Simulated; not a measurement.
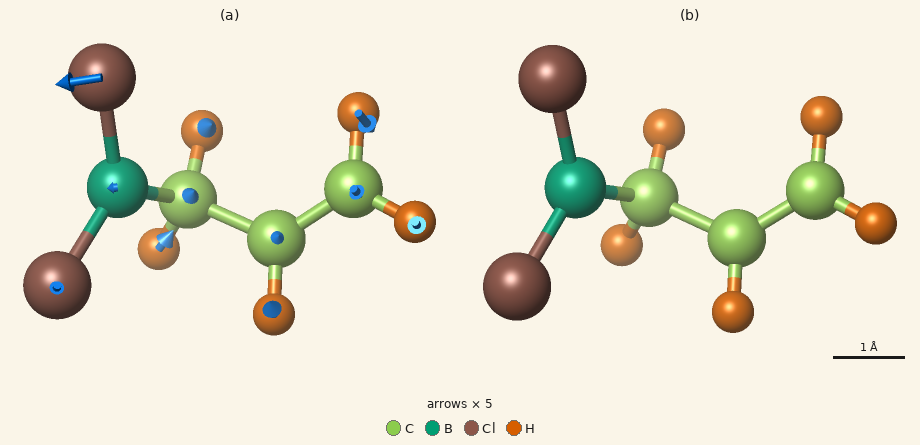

The structure of C$_{3}$H$_{5}$BCl$_{2}$ before (left) and after (right) a relaxation, at one scale. The blue arrows give the displacements, magnified 5 times.

The picture is a ball-and-stick view, seen face on.

The start comes from PBE-D4/def2-SVP.

Level of theory: RKS PBE0-D4/def2-TZVP. Set-up: force threshold 0.005 eV/Å; at most 150 steps.

Summarise the run.

A Cl atom moves most after the best rigid fit: 0.14 Å. Largest moves by element: Cl 0.14 Å, H 0.11 Å, C 0.06 Å, B 0.03 Å. Among the contacts that change: C–C 1.345 → 1.326 Å, C–H 1.105 → 1.087 Å, B–Cl 1.763 → 1.746 Å, C–C 1.514 → 1.502 Å. Bond angles that change, for instance: C–C–B 104.9° → 107.4°. After 8 accepted moves (10 points after the start) the energy has fallen by 0.049 eV. Largest force component: 0.59 eV/Å at the start, 0.0029 eV/Å at the end. The line search rejected the trial steps at points 2, 9 of the run, counted from 0.

Cost: a run of the PBE0-D4/def2-TZVP relaxation behind this (11 atoms in its input) needed 47 s of wall time on 4 threads of Arm Neoverse V2. Launch command: `dft run in.yaml --threads 4 --pin off --events-out ev --progress --plain --max-ram 10444MiB`. The host was shared, so the time is rough. The program was a development build.
